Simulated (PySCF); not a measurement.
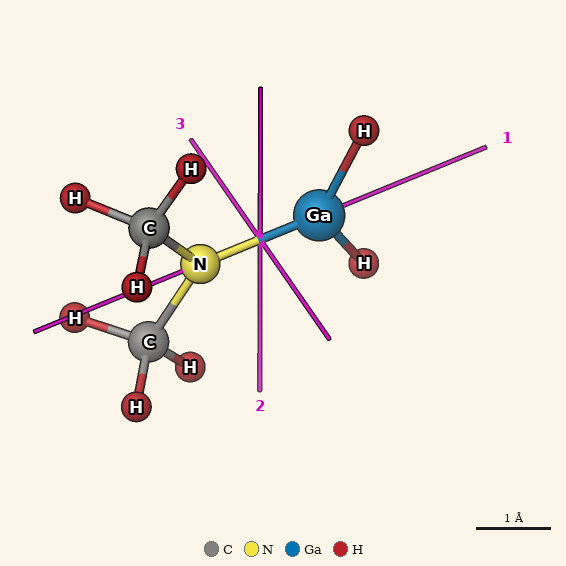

The three principal axes of inertia are drawn and numbered. Atoms fade into the background with distance from the viewer. The computed structure is the end point of a PBE0-D3(BJ)/def2-SVP optimisation. No frequency run is at hand to confirm it as a minimum. Masses are those of the most abundant isotopes; constants are for the rigid equilibrium geometry.

### Which line is the a axis (least moment of inertia), which b and which c?

a is line 1, b is line 2, c is line 3; the moments are 57.2, 172, 222 u Å².

### What kind of rotor is it, and what are its rotational constants in GHz?

An asymmetric top (C2v): A = 8.83, B = 2.94, C = 2.27 GHz. Ray's parameter κ is −0.79, nearer the prolate limit.

The PBE0-D3(BJ)/def2-SVP geometry optimisation behind this (12 atoms in its input) took 19 s (wall time) on one thread (processor not recorded).
